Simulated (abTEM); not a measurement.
# High-resolution microscope picture of BaZn along [001]

BaZn, cubic, space group Pm3̄m (No. 221), a = 4.123 Å. Simulated picture (abTEM, multislice) for a parallel beam of 100 keV electrons through 12 Å of crystal, with a spherical aberration of 2.0 µm and a 35 mrad aperture. Underfocus counts as positive. On the right, the intensity at the marked columns in five pictures at separate settings of the focus.

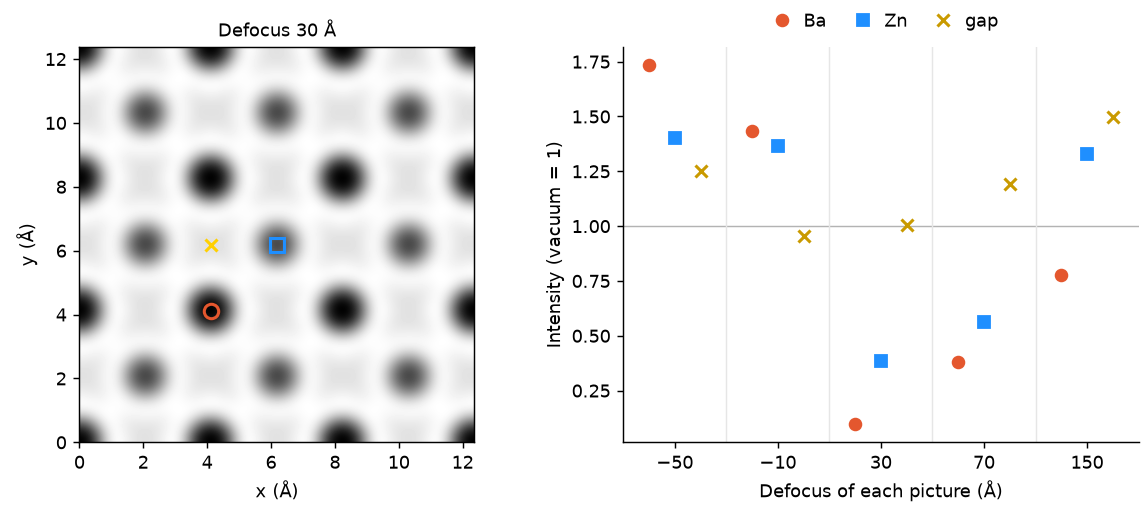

The Ba column is dark at a defocus of 30 Å (0.10 of the vacuum level) and bright at −50 Å (1.73). Whether atoms look dark or bright is a matter of focus, which is why such pictures are read beside a simulation. In the picture shown, the darkest of these places is the Ba column (0.10) and the brightest the gap (1.01). The structure is taken as given: this run doesn't tell whether it is the form that the compound takes at room conditions.

Cost of the run (abTEM, HRTEM image, BaZn): 7.3 s of wall time on 1 thread of Arm Neoverse N1, shared host.
